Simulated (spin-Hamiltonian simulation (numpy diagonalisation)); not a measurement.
# Zeeman diagram of V²⁺

Levels of a spin Hamiltonian for V²⁺ with the field along y. Spin S = 3/2; g = 1.9659; D = 770 MHz.

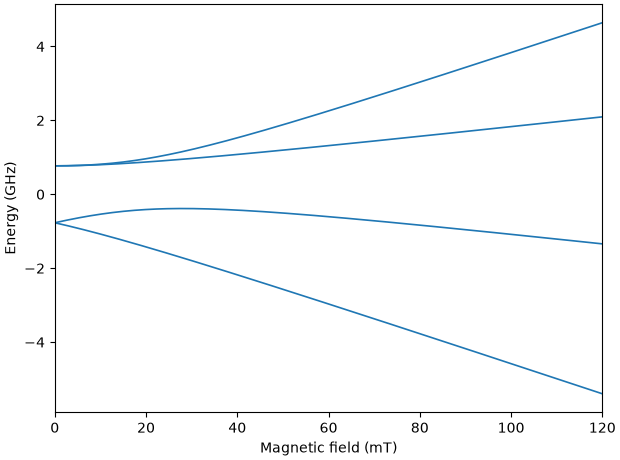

The diagram has 4 levels: 2S + 1 = 4 for the electron spin; the nucleus is left out. At zero field they fall into two groups, 1540 MHz apart. The splitting is the zero-field splitting of the electron spin. No allowed transition of 9.5 GHz occurs in this range of field. Levels 2 and 3, counted from below, come closest at 18.8 mT, where 1280 MHz still part them.

Unless a measurement is named, the values are calculated.
